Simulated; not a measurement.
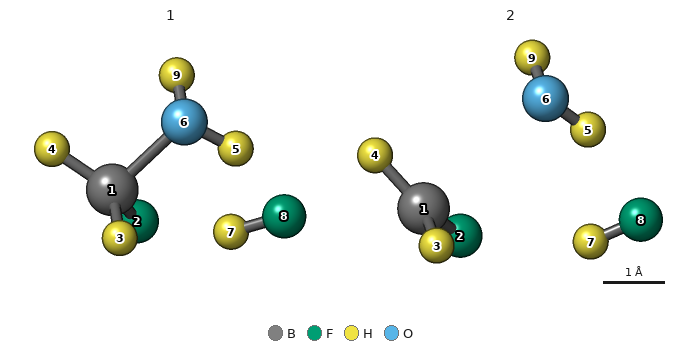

Two geometries of BH₅OF₂, drawn at one scale. One is the start of a relaxation, the other its converged end. A ball-and-stick model, seen at a tilt.

Computed with RKS revPBE/6-31G* in the program. (no spin polarisation; force threshold 0.03 eV/Å; at most 50 steps)

Which of the two is the end point?

Structure 1 is the relaxed one. The run was meant to prepare an end point of a later path (reaction) calculation, from a guessed geometry; whether the relaxed structure still is that end point isn't judged here. B1 moves most after the best rigid fit: 0.57 Å. By element the largest moves are B 0.57 Å, O 0.56 Å, F 0.43 Å, H 0.41 Å. Near-neighbour distances that change, for instance: B1–O6 2.790 → 1.682 Å, B1–F2 1.383 → 1.452 Å, H7–F8 0.923 → 0.981 Å, H5–O6 0.977 → 1.011 Å. New bonds form: B1–O6 (2.79 → 1.68 Å). Bond angles that change, for instance: H3–B1–H4 126.0° → 120.2°, F2–B1–H4 116.4° → 112.2°, F2–B1–H3 117.1° → 113.0°. After 9 accepted moves (10 points after the start) the energy has fallen by 62.5 kJ/mol. The largest force component goes from 1.2 to 0.011 eV/Å. The line search rejected the trial step at point 7 of the run, counted from 0.

Time and hardware: the revPBE/6-31G* relaxation behind this (9 atoms in its input) took 15 s of wall time on one thread of Intel Xeon Platinum 8488C (Sapphire Rapids), with a peak memory of 0.15 GiB. The host was shared with other jobs. The program was a development build.
